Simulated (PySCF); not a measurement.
# Geometry relaxation, with input and output: CH2OSi

The run: geometry relaxation of CH2OSi. Method and program: RKS PBE-D4/def2-SVP, density fitting (PySCF 2.14.0).

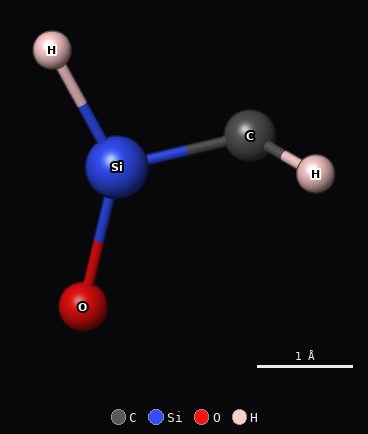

*The structure as given in the input (ball-and-stick view, seen at a tilt).*

Input file:
```python
import json, numpy as np
from pyscf import gto, scf, dft, mp, cc
EV, BOHR = 27.211386245988, 0.529177210903
mol = gto.M(atom="""
C -0.477293 -0.214720 0.865186
Si 0.358171 0.177713 -0.290280
O 0.828426 -1.158719 -1.079018
H -1.437494 -0.415616 0.651937
H 0.728190 1.611343 -0.147824
""", basis="def2-svp", charge=0, spin=0, max_memory=4335, verbose=0)
def mean_field(mol, dm=None):
    mf = dft.RKS(mol, xc="pbe").density_fit()
    mf.conv_tol = 1e-9; mf.grids.level = 4
    mf.kernel(dm0=dm)
    if not mf.converged: mf = mf.newton().run(mf.mo_coeff, mf.mo_occ)
    assert mf.converged
    return mf
def d4(mol):
    from pyscf.dispersion.dftd4 import DFTD4Dispersion
    real = gto.M(atom=[(mol.atom_pure_symbol(i), mol.atom_coord(i)) for i in range(5)], unit='B', charge=mol.charge, spin=None, basis='def2-svp', verbose=0)
    r = DFTD4Dispersion(real, xc="pbe", atm=True).get_dispersion(grad=True); return r["energy"], r["gradient"]
def energy_and_gradient(mol, dm=None):
    mf = mean_field(mol, dm); e, g = d4(mol)
    return mf, (mf.e_tot + e) * EV, (mf.nuc_grad_method().kernel()[:5] + g) * EV / BOHR
out = {}
# rational-function steps on a BFGS-updated Hessian; the first Hessian (eV/A^2) comes from GFN2-xTB
H = np.load("h0.npy"); x = mol.atom_coords(unit="A").ravel(); dm = old = None; trust = 0.2; steps = []
for it in range(90):
    mol.set_geom_(x.reshape(-1, 3), unit="A"); mf, e, g = energy_and_gradient(mol, dm); g = g.ravel(); dm = mf.make_rdm1()
    print(f"relax step {it + 1}: E = {e:.6f} eV, largest force component {abs(g).max():.4f} eV/A", flush=True); steps.append([e, x.reshape(-1, 3).tolist(), (-g).reshape(-1, 3).tolist()])
    if abs(g).max() < 0.03: out['converged'] = True; break
    if old is not None:
        s, z = x - old[0], g - old[1]
        if s @ z > 1e-8: H = H + np.outer(z, z) / (s @ z) - np.outer(H @ s, H @ s) / (s @ H @ s)
        trust = max(0.03, trust / 2) if e > old[2] + 1e-4 else min(0.35, trust * 1.3)
    w, V = np.linalg.eigh(H); w = np.maximum(abs(w), 0.08); f = V.T @ g; M = np.diag(np.append(w, 0.0)); M[-1, :-1] = M[:-1, -1] = f
    dx = V @ (-f / (w - np.linalg.eigvalsh(M)[0])); big = np.linalg.norm(dx.reshape(-1, 3), axis=1).max(); dx *= min(1, trust / big)
    old = (x, g, e); x = x + dx
out.update(energy=e, forces=steps[-1][2], positions=steps[-1][1], steps=steps)
out['s2'] = mf.spin_square()[0]; out['nelec'] = mol.nelec
print(f"Total energy {out['energy']:.6f} eV, <S^2> {out['s2']:.4f}")
json.dump(out, open("out.json", "w"), default=float)
```

Machine: 2 threads of Oxide Virtual Turin-like, 27 GiB of memory available, shared host.

Launched with:
```bash
OMP_NUM_THREADS=2 python run.py
```

Log:
```
relax step 1: E = -10974.654829 eV, largest force component 11.7760 eV/A
relax step 2: E = -10975.928305 eV, largest force component 7.1859 eV/A
relax step 3: E = -10976.953189 eV, largest force component 2.6233 eV/A
relax step 4: E = -10977.148911 eV, largest force component 0.7718 eV/A
relax step 5: E = -10977.068246 eV, largest force component 2.0666 eV/A
relax step 6: E = -10977.164035 eV, largest force component 0.8364 eV/A
relax step 7: E = -10977.137778 eV, largest force component 0.8550 eV/A
relax step 8: E = -10977.183361 eV, largest force component 0.2391 eV/A
relax step 9: E = -10977.188223 eV, largest force component 0.1319 eV/A
relax step 10: E = -10977.185822 eV, largest force component 0.2190 eV/A
relax step 11: E = -10977.190438 eV, largest force component 0.0773 eV/A
relax step 12: E = -10977.191379 eV, largest force component 0.1290 eV/A
relax step 13: E = -10977.192658 eV, largest force component 0.0891 eV/A
relax step 14: E = -10977.194957 eV, largest force component 0.1140 eV/A
relax step 15: E = -10977.195704 eV, largest force component 0.0850 eV/A
relax step 16: E = -10977.196182 eV, largest force component 0.0413 eV/A
relax step 17: E = -10977.196272 eV, largest force component 0.0175 eV/A
```

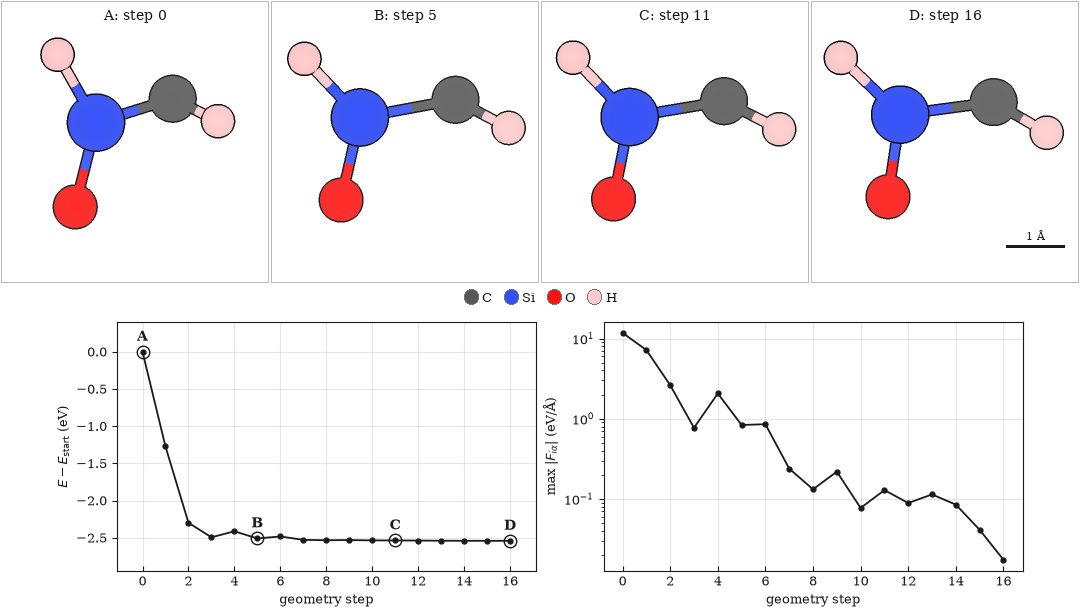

*Frames of the relaxation (ball-and-stick view, seen at a tilt) above the curves, on which the letters mark them (the first geometry is step 0 here and step 1 in the log).*

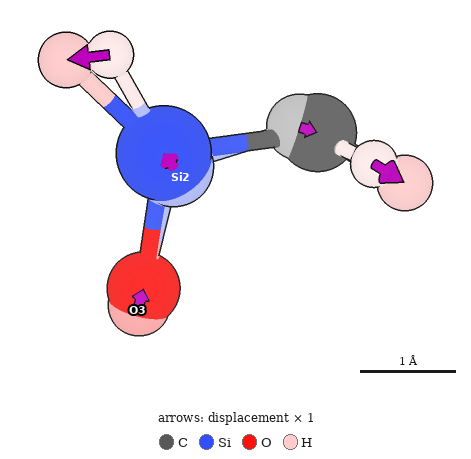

*Start (faint) and end (solid) with the displacements as pink arrows, at true length (ball-and-stick view, seen at a tilt). The two geometries are laid on each other by the best rigid fit.*

The largest move after the best rigid fit is that of H5, 0.47 Å. Largest moves by element: H 0.47 Å, Si 0.22 Å, C 0.20 Å, O 0.19 Å. Distances before and after: C1–Si2 1.479 → 1.757 Å, C1–H4 1.004 → 1.109 Å, Si2–O3 1.622 → 1.592 Å, Si2–H5 1.487 → 1.500 Å. Among the angles that change: C1–Si2–H5 108.8° → 131.9°, C1–Si2–O3 109.0° → 94.3°, Si2–C1–H4 115.3° → 126.6°. The energy falls by 2.541 eV in 16 geometry steps. The largest force component goes from 12 to 0.017 eV/Å. (Atoms are counted from 1 in the order of the input.)

```
Total energy -10977.196272 eV, <S^2> 0.0000
```

Trajectory as extended XYZ (Å, eV, eV/Å), 17 frames, from step=1 to step=17:
```
5
Properties=species:S:1:pos:R:3:forces:R:3 step=1 energy=-10974.65483
C    -0.4773   -0.2147    0.8652   -5.3074  -3.9042  11.5325
Si    0.3582    0.1777   -0.2903    9.7278   3.7188 -11.7760
O     0.8284   -1.1587   -1.0790   -0.3184   1.0234   0.5692
H    -1.4375   -0.4156    0.6519   -4.7860  -1.3352   0.3726
H     0.7282    1.6113   -0.1478    0.6825   0.4975  -0.6969
5
Properties=species:S:1:pos:R:3:forces:R:3 step=2 energy=-10975.92830
C    -0.5104   -0.2276    0.8414   -6.1511  -3.1360   7.1690
Si    0.3248    0.2071   -0.3807    6.4657   3.2781  -7.1859
O     0.9159   -1.1049   -1.0699   -0.2160   0.1007  -0.0882
H    -1.5753   -0.4772    0.7832   -0.4084  -0.4630   0.7412
H     0.8443    1.6027   -0.1732    0.3112   0.2204  -0.6357
5
Properties=species:S:1:pos:R:3:forces:R:3 step=3 energy=-10976.95319
C    -0.5381   -0.2817    0.9442   -2.6233  -1.5205   2.0816
Si    0.3987    0.2632   -0.3227    1.6425   1.1391  -2.2398
O     0.8575   -0.9953   -1.1580    0.0436  -0.3089  -0.0352
H    -1.6050   -0.6259    0.8765    0.4888   0.0247   0.3646
H     0.8883    1.6397   -0.3395    0.4491   0.6648  -0.1714
5
Properties=species:S:1:pos:R:3:forces:R:3 step=4 energy=-10977.14891
C    -0.6723   -0.3465    0.8431   -0.7718  -0.1410   0.2181
Si    0.4138    0.3316   -0.3510    0.4538  -0.6132  -0.3925
O     0.9176   -0.9568   -1.1715   -0.3759   0.6524   0.3926
H    -1.7445   -0.6939    0.8764    0.7015   0.0961  -0.1527
H     1.0879    1.6633   -0.1975   -0.0079   0.0051  -0.0656
5
Properties=species:S:1:pos:R:3:forces:R:3 step=5 energy=-10977.06825
C    -0.8353   -0.3325    0.8623    2.0666   0.5071  -0.4479
Si    0.5349    0.2856   -0.1892   -1.3408  -0.2767   0.1085
O     0.9054   -0.9769   -1.0794    0.0493   0.1838   0.4049
H    -1.8377   -0.6147    0.5484   -0.7360  -0.0604  -0.2823
H     1.2337    1.6335   -0.1434   -0.0395  -0.3543   0.2153
5
Properties=species:S:1:pos:R:3:forces:R:3 step=6 energy=-10977.16403
C    -0.7273   -0.2979    0.8977    0.4723  -0.0441  -0.0177
Si    0.4644    0.2883   -0.2673   -0.1418   0.8364   0.0404
O     0.8519   -0.9948   -1.0916    0.1315  -0.4322  -0.0870
H    -1.7515   -0.6361    0.6992   -0.4028  -0.0733  -0.0063
H     1.1636    1.6337   -0.2417   -0.0592  -0.2872   0.0718
5
Properties=species:S:1:pos:R:3:forces:R:3 step=7 energy=-10977.13778
C    -0.7605   -0.3185    0.7628   -0.3629   0.0547   0.0595
Si    0.4209    0.3612   -0.3473    0.4518  -0.8550  -0.0050
O     0.9636   -0.9751   -1.0650   -0.4251   0.6572   0.2296
H    -1.8134   -0.6839    0.6994    0.3567  -0.0053  -0.1445
H     1.1910    1.6079   -0.0443   -0.0202   0.1469  -0.1404
5
Properties=species:S:1:pos:R:3:forces:R:3 step=8 energy=-10977.18336
C    -0.7302   -0.3311    0.8272    0.0205  -0.0035  -0.0462
Si    0.4412    0.3410   -0.3052    0.0183  -0.2391   0.0466
O     0.8691   -0.9558   -1.1252   -0.1108   0.1891   0.1143
H    -1.7728   -0.6790    0.6923    0.0111  -0.0240  -0.0409
H     1.1949    1.6131   -0.0837    0.0607   0.0767  -0.0724
5
Properties=species:S:1:pos:R:3:forces:R:3 step=9 energy=-10977.18822
C    -0.7540   -0.2531    0.8583    0.0586  -0.0805  -0.0436
Si    0.4520    0.3103   -0.2949    0.0940   0.1110  -0.0426
O     0.8467   -1.0514   -1.0146   -0.0672   0.0759   0.1071
H    -1.7868   -0.6194    0.6975   -0.0049   0.0280  -0.0088
H     1.2412    1.5938   -0.2212   -0.0804  -0.1319  -0.0120
5
Properties=species:S:1:pos:R:3:forces:R:3 step=10 energy=-10977.18582
C    -0.7494   -0.2525    0.8632   -0.0920  -0.1582  -0.0845
Si    0.4536    0.3239   -0.2887   -0.2167  -0.1042  -0.0062
O     0.8944   -1.0343   -0.9784   -0.0037  -0.0590   0.0465
H    -1.7704   -0.6602    0.6868    0.1627   0.1039   0.0318
H     1.1710    1.6227   -0.2520    0.1489   0.2190   0.0116
5
Properties=species:S:1:pos:R:3:forces:R:3 step=11 energy=-10977.19044
C    -0.7398   -0.2477    0.8574    0.0773  -0.0306  -0.0056
Si    0.4547    0.3215   -0.3010   -0.0521   0.0285   0.0318
O     0.8229   -1.0483   -1.0152   -0.0124   0.0049   0.0277
H    -1.7777   -0.5989    0.7107   -0.0587  -0.0165  -0.0227
H     1.2366    1.5961   -0.2243    0.0465   0.0155  -0.0313
5
Properties=species:S:1:pos:R:3:forces:R:3 step=12 energy=-10977.19138
C    -0.7381   -0.2219    0.8651    0.0467  -0.0552  -0.0112
Si    0.4561    0.3257   -0.3028    0.0402  -0.0117  -0.0533
O     0.7958   -1.0654   -0.9986   -0.0448   0.1290   0.1010
H    -1.7777   -0.5720    0.7179   -0.0223   0.0091  -0.0146
H     1.2690    1.5895   -0.2545   -0.0194  -0.0705  -0.0220
5
Properties=species:S:1:pos:R:3:forces:R:3 step=13 energy=-10977.19266
C    -0.7351   -0.2091    0.8689    0.0497  -0.0441  -0.0111
Si    0.4566    0.3362   -0.3034    0.0351   0.0891  -0.0011
O     0.7756   -1.0616   -0.9900   -0.0231   0.0196   0.0437
H    -1.7760   -0.5553    0.7184   -0.0119   0.0168  -0.0193
H     1.2942    1.5860   -0.2672   -0.0496  -0.0812  -0.0118
5
Properties=species:S:1:pos:R:3:forces:R:3 step=14 energy=-10977.19496
C    -0.7211   -0.1711    0.8857    0.0438  -0.0237  -0.0044
Si    0.4600    0.3545   -0.3046    0.0124  -0.0703  -0.0591
O     0.7165   -1.0824   -0.9444   -0.0264   0.1140   0.0753
H    -1.7665   -0.5021    0.7263   -0.0011   0.0192  -0.0174
H     1.3405    1.5714   -0.3282   -0.0283  -0.0375   0.0069
5
Properties=species:S:1:pos:R:3:forces:R:3 step=15 energy=-10977.19570
C    -0.7052   -0.1732    0.8974   -0.0231  -0.0210   0.0273
Si    0.4584    0.3769   -0.2975   -0.0464   0.0195   0.0171
O     0.6882   -1.0569   -0.9430    0.0098  -0.0850  -0.0331
H    -1.7538   -0.4893    0.7237    0.0131   0.0123  -0.0090
H     1.3533    1.5740   -0.3199    0.0474   0.0751  -0.0013
5
Properties=species:S:1:pos:R:3:forces:R:3 step=16 energy=-10977.19618
C    -0.6976   -0.1568    0.9084   -0.0256  -0.0187   0.0248
Si    0.4625    0.3842   -0.2939    0.0240  -0.0306  -0.0413
O     0.6557   -1.0645   -0.9275   -0.0038   0.0364   0.0186
H    -1.7503   -0.4560    0.7274    0.0121   0.0118  -0.0040
H     1.3864    1.5655   -0.3338   -0.0054   0.0014   0.0019
5
Properties=species:S:1:pos:R:3:forces:R:3 step=17 energy=-10977.19627
C    -0.6989   -0.1566    0.9083    0.0080  -0.0036   0.0156
Si    0.4672    0.3823   -0.2910   -0.0019  -0.0035  -0.0175
O     0.6686   -1.0655   -0.9208    0.0014  -0.0012   0.0037
H    -1.7504   -0.4543    0.7210   -0.0049   0.0047  -0.0075
H     1.3850    1.5680   -0.3341   -0.0012   0.0043   0.0060
```

Results in brief:

| quantity | value |
| --- | --- |
| outcome | converged |
| total energy | −10977.1963 eV |
| largest force (length of the vector) at the end | 0.018 eV/Å |
| wall time | 60 s (CPU time 1.9 min) |
| peak memory | 0.57 GiB |
